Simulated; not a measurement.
## Run report: Cd2SbAs3, geometry relaxation (part 1 of 2)

System: Cd2SbAs3 (6 atoms in the cell).
Method: DFT, r2SCAN+rVV10, plane waves, PAW, no spin polarisation.

The structure was built on a prototype by a generator; it need not be a known phase. The geometry comes from this level: PBEsol.

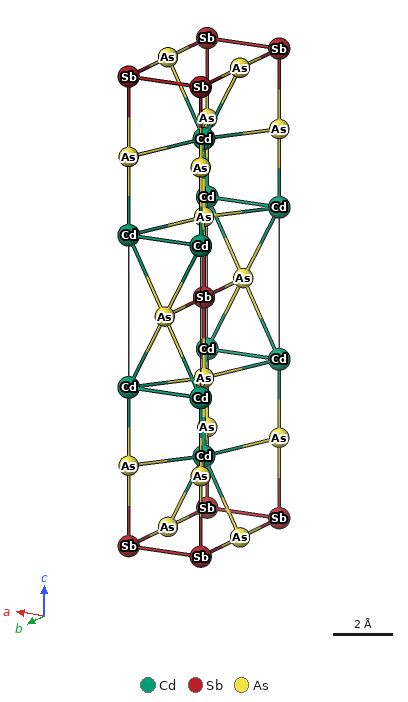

*The input geometry (ball-and-stick view of the cell 2 times as large as that of the calculation, set on its symmetry axes, seen at an oblique angle). An atom can appear more than once, as a periodic image.*

The input
```yaml
crystal:
  lattice:
    - [-1.4071318866, 2.806889102, 8.3542678013]
    - [1.4071318866, -2.806889102, 8.3542678013]
    - [1.4071318866, 2.806889102, -8.3542678013]
  atoms:
    - { symbol: Cd, position: [0.6619694215, 0.6619694215, 0.0] }
    - { symbol: Cd, position: [0.3380305785, 0.3380305785, 0.0] }
    - { symbol: Sb, position: [0.0, 0.0, 0.0] }
    - { symbol: As, position: [0.8286538862, 0.8286538862, 0.0] }
    - { symbol: As, position: [0.1713461138, 0.1713461138, 0.0] }
    - { symbol: As, position: [0.5, 0.0, 0.5] }
kpoints:
  mp_grid: { grid: [10, 10, 10] }
hamiltonian:
  xc: r2scan
  dispersion: rvv10
scf:
  occupations: { method: fermi_dirac, width: 0.03 }
relax:
  f_tol: 0.01
  cell: {}
  max_steps: 120
output:
  write_density: true
  write_potential: true
  elf: true
  volumetric_format: npy
```

Run on 2 threads of Intel Xeon (Granite Rapids), 32 GiB of memory available, shared host.

Command:
```bash
dft run input.yaml --threads 2 --pin off --max-ram 2211MiB --backend cpu --events-out ev --progress --plain --runs-dir out
```

What the program printed
```
basis.fft_grid_basis auto: the FFT boxes are laid along the combinations [[1, -1, 0], [0, 1, 0], [0, 1, 1]] of the cell's own vectors, 6.280, 8.925 and 2.814 Å long. The dense box has 54×75×24 points. Along the cell's own vectors, as sized, it would have 75×75×75, 4.34 times as many. Of the 8 symmetry operations that the crystal satisfies within crystal.symmetry.tolerance (time reversal apart; of a slab, those that keep its plane) the dense box along the cell's own vectors carries 8, and the one as laid loses 6 of those. basis.fft_grid_basis: typed keeps the cell's own vectors: state it where this run's energies or levels are differenced outside the engine with another run's, or held beside a run that keeps those vectors. Those combinations have planes normal to reciprocal vector 3, as the cell's own vectors have. Each planar average written beside output.write_density, output.write_potential has a row for each plane of the box: 24. The volumetric files lie along those combinations, not along the cell's own vectors: a cube or XSF file states them, and fields.json those of NumPy files.
Engine: dft, x86_64-unknown-linux-gnu
Pseudopotentials: kind: paw
Pseudopotential: Cd, paw, valence charge 20, recommended cutoff 500 eV (meta_gga), Cd.paw
Pseudopotential: Sb, paw, valence charge 15, recommended cutoff 500 eV (meta_gga), Sb.paw
Pseudopotential: As, paw, valence charge 15, recommended cutoff 500 eV (meta_gga), As.paw
Functional definition: r2SCAN+rVV10
  parameter k0 = 0.174
  parameter k1 = 0.065
  parameter a1 = 4.9479
  exchange = r2scan_x(k0 = k0, k1 = k1, a1 = a1)
  correlation = r2scan_c + rvv10(11.95, 0.0093)
Crystal: 6 atoms, lattice volume = 131.986 Å³
Basis set: ecut = 500 eV, 3345 PW (Γ), FFT grids on a1−a2, a2, a2+a3, exchange–correlation on 216×300×96 points (64 copies of the dense FFT grid, shifted against one another)
Bands: 60, of which v1, the nominal top of the filled ones, is band 50 counted from 1 (49 counted from 0)
Symmetry: 8 space group operations
Space group: Immm (ITA 71), of the structure as read, at distance tolerance 5.1e-5 Å
k-points: 171 of 1000
Non-local potential: Cd, projectors of the file, l = 0: 3, l = 1: 2, l = 2: 2, l = 3: 1
Non-local potential: Sb, projectors of the file, l = 0: 2, l = 1: 2, l = 2: 2, l = 3: 2
Non-local potential: As, projectors of the file, l = 0: 2, l = 1: 2, l = 2: 3, l = 3: 1
PAW form: soft (Blöchl's): semilocal exchange-correlation on the pseudo side does not see the compensation charge
rVV10 density: all electrons in the spheres
PAW frozen core: Cd, regenerated for the run's functional (the file was generated under x = pbe(κ = 0.804, μ = 0.2195149727645171), c = pbe(β = 0.06672455060314922))
PAW frozen core: Sb, regenerated for the run's functional (the file was generated under x = pbe(κ = 0.804, μ = 0.2195149727645171), c = pbe(β = 0.06672455060314922))
PAW frozen core: As, regenerated for the run's functional (the file was generated under x = pbe(κ = 0.804, μ = 0.2195149727645171), c = pbe(β = 0.06672455060314922))
PAW one-centre angular grid: Cd, 590 points (default); XC on 160 Gauss nodes
PAW one-centre angular grid: Sb, 590 points (default); XC on 160 Gauss nodes
PAW one-centre angular grid: As, 590 points (default); XC on 160 Gauss nodes
Initial density: superposition of atomic densities (neutral atoms: chi_scale 0, normalization atom), corrected by the library's trained network
Initial wavefunctions: pseudopotential atomic-orbital guess
Functional: x = r2scan, c = r2scan + rvv10(b = 11.95, C = 0.0093); τ floored in thin density (d = 2e-4 eV/Å³)
SCF iter   1: F=—  HF=-37618.968594 eV  |F-HF|=—  |Δ(HF+E_count)|=         —  Δρ=5.49e-3  dr2=5.47e-2  dr2_τ=1.74e-2  ethr=1.77e-3  ⟨swp⟩=6.3  Hψ=36384  notcnv=0  defer=32
preconditioner: auto → Kerker (q_TF=auto, 2.605 Å⁻¹)  [metal: Δε(μ)=0.011 eV  Ē_g=11.228 eV  σ=0.030 eV  W_gap=0.09  n_scr=36 (ndim 8)  ℏωp=21.4 eV  f_vac=0.000  D(μ)=3.32/eV (n_scr^D=12)]
SCF iter   2: F=—  HF=-37619.012708 eV  |F-HF|=—  |Δ(HF+E_count)|=   4.41e-2  Δρ=3.46e-3  dr2=1.95e-2  dr2_τ=6.05e-4  ethr=5.47e-5  ⟨swp⟩=2.1  Hψ=20177  notcnv=0  defer=486
SCF iter   3: F=—  HF=-37619.012977 eV  |F-HF|=—  |Δ(HF+E_count)|=   2.69e-4  Δρ=1.33e-3  dr2=3.25e-3  dr2_τ=6.37e-5  ethr=1.95e-5  ⟨swp⟩=1.9  Hψ=10409  notcnv=0  defer=486
SCF iter   4: F=—  HF=-37619.013118 eV  |F-HF|=—  |Δ(HF+E_count)|=   1.41e-4  Δρ=3.58e-4  dr2=2.02e-4  dr2_τ=6.37e-6  ethr=3.25e-6  ⟨swp⟩=2.0  Hψ=13732  notcnv=0  defer=486
SCF iter   5: F=—  HF=-37619.013165 eV  |F-HF|=—  |Δ(HF+E_count)|=   4.72e-5  Δρ=1.02e-4  dr2=3.33e-5  dr2_τ=3.78e-7  ethr=2.02e-7  ⟨swp⟩=2.0  Hψ=12795  notcnv=0  defer=486
SCF iter   6: F=—  HF=-37619.013157 eV  |F-HF|=—  |Δ(HF+E_count)|=   7.75e-6  Δρ=3.18e-5  dr2=1.82e-6  dr2_τ=5.65e-8  ethr=3.33e-8  ⟨swp⟩=2.0  Hψ=13540  notcnv=0  defer=486
SCF iter   7: F=—  HF=-37619.013157 eV  |F-HF|=—  |Δ(HF+E_count)|=   7.37e-8  Δρ=1.27e-5  dr2=8.11e-7  dr2_τ=5.98e-9  ethr=1.82e-9  ⟨swp⟩=2.0  Hψ=16960  notcnv=0  defer=486
SCF iter   8: F=—  HF=-37619.013157 eV  |F-HF|=—  |Δ(HF+E_count)|=   2.03e-7  Δρ=5.66e-6  dr2=1.75e-7  dr2_τ=9.25e-10  ethr=8.11e-10  ⟨swp⟩=2.0  Hψ=16865  notcnv=0  defer=486
SCF iter   9: F=-37619.013157 eV  HF=-37619.013157 eV  |F-HF|=1.59e-8  |Δ(HF+E_count)|=   1.67e-9  Δρ=1.66e-6  dr2=2.14e-8  dr2_τ=7.79e-11  ethr=1.00e-10  ⟨swp⟩=7.8  Hψ=54525  notcnv=0
SCF 1 converged in 9 iterations: F = -37619.013157 eV  dr2 = 2.14e-8
  greatest PAW one-centre occupation: 1.001 electrons in one spin orbital (limit 2), on the Cd atom at site 1 (counted from 0), in its partial waves of l = 1
relax step   1: F+E_penalty+E_count = -37619.01315717 eV  Δ(F+E_penalty+E_count) = +0.000e0 eV  max|allowed force component| = 2.064e-1 eV/Å  Δτ_max = 0.0000 Å  P = +0.485 GPa  Ω = 131.986 Å³  (9 SCF iters, dr2 threshold 1.00e-7 eV, accepted)
Crystal: 6 atoms, lattice volume = 131.811 Å³
Basis set: ecut = 500 eV, 3355 PW (Γ), FFT grids on a1−a2, a2, a2+a3, exchange–correlation on 216×300×96 points (64 copies of the dense FFT grid, shifted against one another)
rVV10 density: all electrons in the spheres
Initial density: handed on by an earlier stage of this run
Initial wavefunctions: those handed on with the density
iter 1 solved again at ethr=1.98e-5 eV; its pass at ethr=3.10e-3 eV (dr2=1.98e-2 eV) is discarded
SCF iter   1: F=—  HF=-37618.894678 eV  |F-HF|=—  |Δ(HF+E_count)|=         —  Δρ=3.61e-3  dr2=2.09e-2  dr2_τ=1.63e-1  ethr=1.98e-5  ⟨swp⟩=2.7  Hψ=50887  notcnv=0
preconditioner: auto → Kerker (q_TF=auto, 2.606 Å⁻¹)  [metal: Δε(μ)=0.017 eV  Ē_g=11.179 eV  σ=0.030 eV  W_gap=0.14  n_scr=44 (ndim 8)  ℏωp=21.5 eV  f_vac=0.000  D(μ)=2.30/eV (n_scr^D=12)]
SCF iter   2: F=—  HF=-37619.064750 eV  |F-HF|=—  |Δ(HF+E_count)|=   1.70e-1  Δρ=2.07e-3  dr2=6.47e-3  dr2_τ=1.39e-4  ethr=1.98e-5  ⟨swp⟩=3.0  Hψ=21962  notcnv=0
SCF iter   3: F=—  HF=-37619.064989 eV  |F-HF|=—  |Δ(HF+E_count)|=   2.39e-4  Δρ=7.12e-4  dr2=8.43e-4  dr2_τ=2.14e-5  ethr=6.47e-6  ⟨swp⟩=2.0  Hψ=13475  notcnv=0
SCF iter   4: F=—  HF=-37619.064992 eV  |F-HF|=—  |Δ(HF+E_count)|=   3.50e-6  Δρ=2.91e-4  dr2=1.52e-4  dr2_τ=2.04e-6  ethr=8.43e-7  ⟨swp⟩=2.0  Hψ=16381  notcnv=0
SCF iter   5: F=—  HF=-37619.065000 eV  |F-HF|=—  |Δ(HF+E_count)|=   7.34e-6  Δρ=1.44e-4  dr2=4.56e-5  dr2_τ=3.85e-7  ethr=1.52e-7  ⟨swp⟩=2.0  Hψ=16663  notcnv=0
SCF iter   6: F=—  HF=-37619.064995 eV  |F-HF|=—  |Δ(HF+E_count)|=   5.17e-6  Δρ=7.44e-5  dr2=1.30e-5  dr2_τ=6.95e-8  ethr=4.56e-8  ⟨swp⟩=2.0  Hψ=17390  notcnv=0
SCF iter   7: F=—  HF=-37619.064995 eV  |F-HF|=—  |Δ(HF+E_count)|=   6.01e-7  Δρ=3.41e-5  dr2=2.49e-6  dr2_τ=1.92e-8  ethr=1.30e-8  ⟨swp⟩=2.0  Hψ=13090  notcnv=0
SCF iter   8: F=-37619.064995 eV  HF=-37619.064995 eV  |F-HF|=4.52e-8  |Δ(HF+E_count)|=   2.08e-7  Δρ=1.50e-5  dr2=4.44e-7  dr2_τ=3.59e-9  ethr=6.00e-10  ⟨swp⟩=8.6  Hψ=64339  notcnv=0
SCF 2 converged in 8 iterations: F = -37619.064995 eV  dr2 = 4.44e-7
relax step   2: F+E_penalty+E_count = -37619.06499538 eV  Δ(F+E_penalty+E_count) = -5.184e-2 eV  max|allowed force component| = 3.586e-1 eV/Å  Δτ_max = 0.0701 Å  P = +0.385 GPa  Ω = 131.811 Å³  energy of the carried Pulay correction = +5.041e-5 eV  (8 SCF iters, dr2 threshold 6.00e-7 eV, accepted)
Crystal: 6 atoms, lattice volume = 132.579 Å³
Basis set: ecut = 500 eV, 3381 PW (Γ), FFT grids on a1−a2, a2, a2+a3, exchange–correlation on 216×300×96 points (64 copies of the dense FFT grid, shifted against one another)
rVV10 density: all electrons in the spheres
iter 1 solved again at ethr=2.85e-5 eV; its pass at ethr=3.10e-3 eV (dr2=2.85e-2 eV) is discarded
SCF iter   1: F=—  HF=-37619.010198 eV  |F-HF|=—  |Δ(HF+E_count)|=         —  Δρ=2.68e-3  dr2=2.77e-2  dr2_τ=1.44e-1  ethr=2.85e-5  ⟨swp⟩=2.1  Hψ=44720  notcnv=0
preconditioner: auto → Kerker (q_TF=auto, 2.603 Å⁻¹)  [metal: Δε(μ)=0.012 eV  Ē_g=11.147 eV  σ=0.030 eV  W_gap=0.10  n_scr=44 (ndim 8)  ℏωp=21.4 eV  f_vac=0.000  D(μ)=2.71/eV (n_scr^D=12)]
SCF iter   2: F=—  HF=-37619.089790 eV  |F-HF|=—  |Δ(HF+E_count)|=   7.96e-2  Δρ=1.63e-3  dr2=8.15e-3  dr2_τ=1.01e-4  ethr=2.77e-5  ⟨swp⟩=2.9  Hψ=21006  notcnv=0
SCF iter   3: F=—  HF=-37619.089335 eV  |F-HF|=—  |Δ(HF+E_count)|=   4.55e-4  Δρ=5.12e-4  dr2=8.54e-4  dr2_τ=4.70e-5  ethr=8.15e-6  ⟨swp⟩=2.0  Hψ=12586  notcnv=0
SCF iter   4: F=—  HF=-37619.089328 eV  |F-HF|=—  |Δ(HF+E_count)|=   7.32e-6  Δρ=1.96e-4  dr2=1.14e-4  dr2_τ=1.91e-6  ethr=8.54e-7  ⟨swp⟩=2.0  Hψ=11557  notcnv=0
SCF iter   5: F=—  HF=-37619.089337 eV  |F-HF|=—  |Δ(HF+E_count)|=   9.59e-6  Δρ=8.15e-5  dr2=2.76e-5  dr2_τ=1.95e-7  ethr=1.14e-7  ⟨swp⟩=2.0  Hψ=11067  notcnv=0
SCF iter   6: F=—  HF=-37619.089336 eV  |F-HF|=—  |Δ(HF+E_count)|=   1.31e-6  Δρ=3.96e-5  dr2=5.05e-6  dr2_τ=5.80e-8  ethr=2.76e-8  ⟨swp⟩=2.2  Hψ=17276  notcnv=0
SCF iter   7: F=—  HF=-37619.089336 eV  |F-HF|=—  |Δ(HF+E_count)|=   4.97e-7  Δρ=1.83e-5  dr2=1.46e-6  dr2_τ=4.71e-9  ethr=5.05e-9  ⟨swp⟩=2.0  Hψ=17433  notcnv=0
SCF iter   8: F=-37619.089335 eV  HF=-37619.089335 eV  |F-HF|=1.33e-7  |Δ(HF+E_count)|=   2.31e-7  Δρ=1.14e-5  dr2=2.79e-7  dr2_τ=3.39e-9  ethr=6.00e-10  ⟨swp⟩=8.6  Hψ=63650  notcnv=0
SCF 3 converged in 8 iterations: F = -37619.089335 eV  dr2 = 2.79e-7
relax step   3: F+E_penalty+E_count = -37619.08933514 eV  Δ(F+E_penalty+E_count) = -2.434e-2 eV  max|allowed force component| = 1.278e-2 eV/Å  Δτ_max = 0.0535 Å  P = -0.251 GPa  Ω = 132.579 Å³  energy of the carried Pulay correction = -1.702e-4 eV  (8 SCF iters, dr2 threshold 6.00e-7 eV, accepted)
Crystal: 6 atoms, lattice volume = 132.038 Å³
Basis set: ecut = 500 eV, 3373 PW (Γ), FFT grids on a1−a2, a2, a2+a3, exchange–correlation on 216×300×96 points (64 copies of the dense FFT grid, shifted against one another)
rVV10 density: all electrons in the spheres
iter 1 solved again at ethr=1.36e-7 eV; its pass at ethr=3.10e-3 eV (dr2=1.36e-4 eV) is discarded
SCF iter   1: F=—  HF=-37619.088448 eV  |F-HF|=—  |Δ(HF+E_count)|=         —  Δρ=2.22e-4  dr2=1.37e-4  dr2_τ=1.08e-3  ethr=1.36e-7  ⟨swp⟩=2.2  Hψ=40221  notcnv=0
preconditioner: auto → Kerker (q_TF=auto, 2.605 Å⁻¹)  [metal: Δε(μ)=0.004 eV  Ē_g=11.182 eV  σ=0.030 eV  W_gap=0.03  n_scr=44 (ndim 8)  ℏωp=21.4 eV  f_vac=0.000  D(μ)=2.56/eV (n_scr^D=12)]
SCF iter   2: F=—  HF=-37619.089862 eV  |F-HF|=—  |Δ(HF+E_count)|=   1.41e-3  Δρ=1.20e-4  dr2=4.79e-5  dr2_τ=1.39e-6  ethr=1.36e-7  ⟨swp⟩=2.0  Hψ=18837  notcnv=0
SCF iter   3: F=—  HF=-37619.089861 eV  |F-HF|=—  |Δ(HF+E_count)|=   1.53e-6  Δρ=7.81e-5  dr2=2.38e-5  dr2_τ=1.27e-7  ethr=4.79e-8  ⟨swp⟩=1.0  Hψ=10260  notcnv=0
SCF iter   4: F=—  HF=-37619.089860 eV  |F-HF|=—  |Δ(HF+E_count)|=   6.68e-7  Δρ=1.98e-5  dr2=1.40e-6  dr2_τ=2.60e-8  ethr=2.38e-8  ⟨swp⟩=2.0  Hψ=11099  notcnv=0
SCF iter   5: F=—  HF=-37619.089860 eV  |F-HF|=—  |Δ(HF+E_count)|=   8.35e-8  Δρ=1.54e-5  dr2=4.73e-7  dr2_τ=7.70e-9  ethr=1.40e-9  ⟨swp⟩=2.0  Hψ=17438  notcnv=0
SCF iter   6: F=-37619.089860 eV  HF=-37619.089860 eV  |F-HF|=7.48e-8  |Δ(HF+E_count)|=  5.38e-10  Δρ=9.36e-6  dr2=1.72e-7  dr2_τ=1.28e-9  ethr=2.51e-10  ⟨swp⟩=8.0  Hψ=57152  notcnv=0
SCF 4 converged in 6 iterations: F = -37619.089860 eV  dr2 = 1.72e-7
relax step   4: F+E_penalty+E_count = -37619.08985990 eV  Δ(F+E_penalty+E_count) = -5.248e-4 eV  max|allowed force component| = 5.171e-3 eV/Å  Δτ_max = 0.0007 Å  P = +0.052 GPa  Ω = 132.038 Å³  energy of the carried Pulay correction = -1.478e-5 eV  (6 SCF iters, dr2 threshold 2.51e-7 eV, accepted)
Crystal: 6 atoms, lattice volume = 132.134 Å³
rVV10 density: all electrons in the spheres
iter 1 solved again at ethr=2.64e-8 eV; its pass at ethr=3.10e-3 eV (dr2=2.64e-5 eV) is discarded
SCF iter   1: F=—  HF=-37619.089615 eV  |F-HF|=—  |Δ(HF+E_count)|=         —  Δρ=1.04e-4  dr2=2.82e-5  dr2_τ=4.16e-4  ethr=2.64e-8  ⟨swp⟩=2.0  Hψ=40137  notcnv=0
preconditioner: auto → Kerker (q_TF=auto, 2.604 Å⁻¹)  [metal: Δε(μ)=0.012 eV  Ē_g=11.176 eV  σ=0.030 eV  W_gap=0.10  n_scr=44 (ndim 8)  ℏωp=21.4 eV  f_vac=0.000  D(μ)=2.57/eV (n_scr^D=12)]
SCF iter   2: F=—  HF=-37619.089871 eV  |F-HF|=—  |Δ(HF+E_count)|=   2.55e-4  Δρ=5.60e-5  dr2=5.77e-6  dr2_τ=2.80e-7  ethr=2.64e-8  ⟨swp⟩=2.0  Hψ=18823  notcnv=0
SCF iter   3: F=—  HF=-37619.089858 eV  |F-HF|=—  |Δ(HF+E_count)|=   1.23e-5  Δρ=2.77e-5  dr2=1.69e-6  dr2_τ=7.72e-8  ethr=5.77e-9  ⟨swp⟩=1.1  Hψ=10280  notcnv=0
SCF iter   4: F=—  HF=-37619.089858 eV  |F-HF|=—  |Δ(HF+E_count)|=   1.06e-7  Δρ=7.46e-6  dr2=1.78e-7  dr2_τ=2.03e-9  ethr=1.69e-9  ⟨swp⟩=3.0  Hψ=18968  notcnv=0
SCF iter   5: F=—  HF=-37619.089858 eV  |F-HF|=—  |Δ(HF+E_count)|=   5.49e-9  Δρ=3.52e-6  dr2=3.45e-8  dr2_τ=4.69e-10  ethr=1.78e-10  ⟨swp⟩=2.0  Hψ=17436  notcnv=0
SCF iter   6: F=-37619.089858 eV  HF=-37619.089858 eV  |F-HF|=4.91e-9  |Δ(HF+E_count)|=   2.79e-9  Δρ=1.83e-6  dr2=8.96e-9  dr2_τ=9.27e-11  ethr=9.65e-12  ⟨swp⟩=7.2  Hψ=54815  notcnv=0
SCF 5 converged in 6 iterations: F = -37619.089858 eV  dr2 = 8.96e-9
relax step   5: F+E_penalty+E_count = -37619.08985833 eV  Δ(F+E_penalty+E_count) = +1.567e-6 eV  max|allowed force component| = 3.189e-4 eV/Å  Δτ_max = 0.0012 Å  P = +0.001 GPa  Ω = 132.134 Å³  energy of the carried Pulay correction = -4.251e-5 eV  (6 SCF iters, dr2 threshold 9.65e-9 eV, accepted)
rVV10 density: all electrons in the spheres
Initial wavefunctions: pseudopotential atomic-orbital guess (no wavefunctions were taken with the density)
iter 1 solved again at ethr=2.39e-8 eV; its pass at ethr=3.10e-3 eV (dr2=2.39e-5 eV) is discarded
SCF iter   1: F=—  HF=-37619.090069 eV  |F-HF|=—  |Δ(HF+E_count)|=         —  Δρ=3.72e-5  dr2=2.18e-7  dr2_τ=5.46e-6  ethr=2.39e-8  ⟨swp⟩=4.0  Hψ=65189  notcnv=0
SCF iter   2: F=—  HF=-37619.090072 eV  |F-HF|=—  |Δ(HF+E_count)|=   2.87e-6  Δρ=1.95e-5  dr2=6.49e-8  dr2_τ=1.13e-7  ethr=2.18e-10  ⟨swp⟩=2.0  Hψ=18853  notcnv=0
SCF iter   3: F=—  HF=-37619.090072 eV  |F-HF|=—  |Δ(HF+E_count)|=   3.96e-7  Δρ=1.87e-6  dr2=2.97e-9  dr2_τ=1.16e-9  ethr=6.49e-11  ⟨swp⟩=2.0  Hψ=18816  notcnv=0
SCF iter   4: F=—  HF=-37619.090072 eV  |F-HF|=—  |Δ(HF+E_count)|=   5.58e-9  Δρ=6.01e-7  dr2=1.10e-9  dr2_τ=4.55e-11  ethr=2.97e-12  ⟨swp⟩=2.0  Hψ=18809  notcnv=0
SCF iter   5: F=—  HF=-37619.090072 eV  |F-HF|=—  |Δ(HF+E_count)|=  3.49e-10  Δρ=2.24e-7  dr2=3.05e-10  dr2_τ=1.18e-11  ethr=1.10e-12  ⟨swp⟩=2.0  Hψ=17625  notcnv=0
SCF iter   6: F=-37619.090072 eV  HF=-37619.090072 eV  |F-HF|=4.37e-11  |Δ(HF+E_count)|=  7.28e-12  Δρ=1.44e-7  dr2=3.90e-11  dr2_τ=4.96e-12  ethr=1.00e-12  ⟨swp⟩=5.1  Hψ=43406  notcnv=0
SCF 6 converged in 6 iterations: F = -37619.090072 eV  dr2 = 3.90e-11
relax step   6: F+E_penalty+E_count = -37619.09007217 eV  Δ(F+E_penalty+E_count) = -2.138e-4 eV  max|allowed force component| = 2.693e-4 eV/Å  Δτ_max = 0.0000 Å  P = +0.003 GPa  Ω = 132.134 Å³  stress off target by 1.14e-2 GPa  SCF on the basis re-selected at this cell (its energy is not comparable with the rows above)  (6 SCF iters)
```

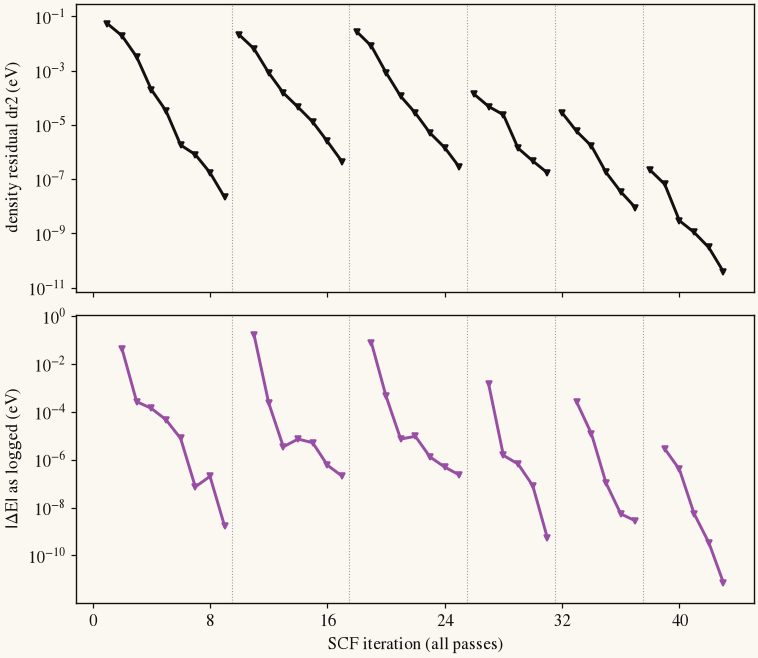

*Convergence of the self-consistent field: density residual dr2 and size of the energy change against the SCF iteration. The dotted lines part the SCF passes of the relaxation: geometry steps, rejected trials and re-solves on a re-selected basis.*

The 6 passes take 6 to 9 iterations each, 43 in all.

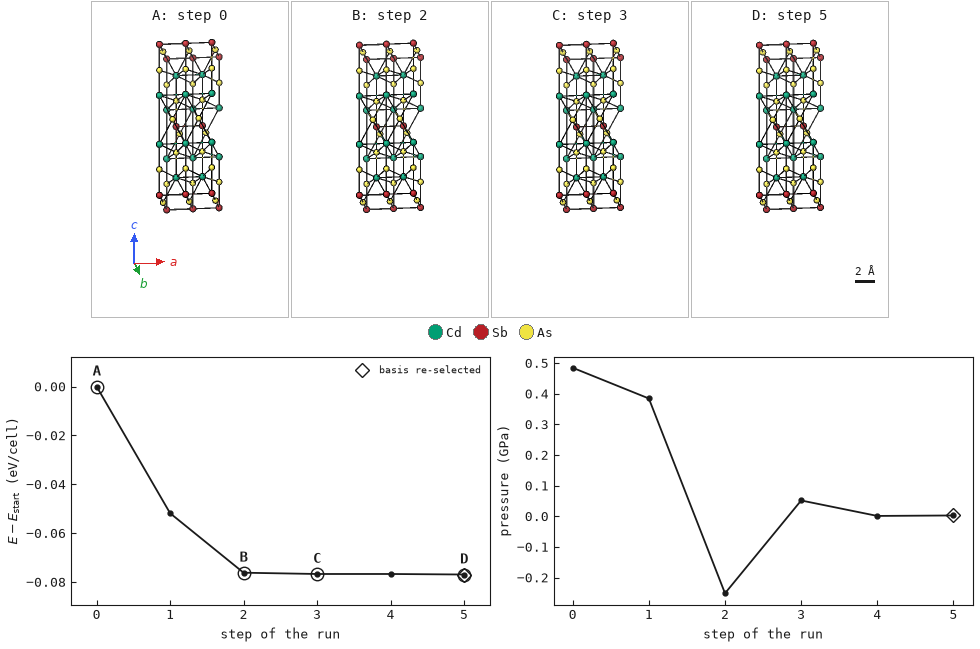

*Frames of the relaxation (ball-and-stick view of the cell 2 times as large as that of the calculation, set on its symmetry axes, repeated 2 × 1 × 1, seen at an oblique angle) above the curves, on which the letters mark them (the first geometry is step 0 here and step 1 in the log).*

Cost: the r2SCAN+rVV10 relaxation behind this (6 atoms in its input) took 4.8 min of wall time on 2 threads of Intel Xeon 6975P-C (Granite Rapids). The machine was shared with other jobs. The program was a development build.
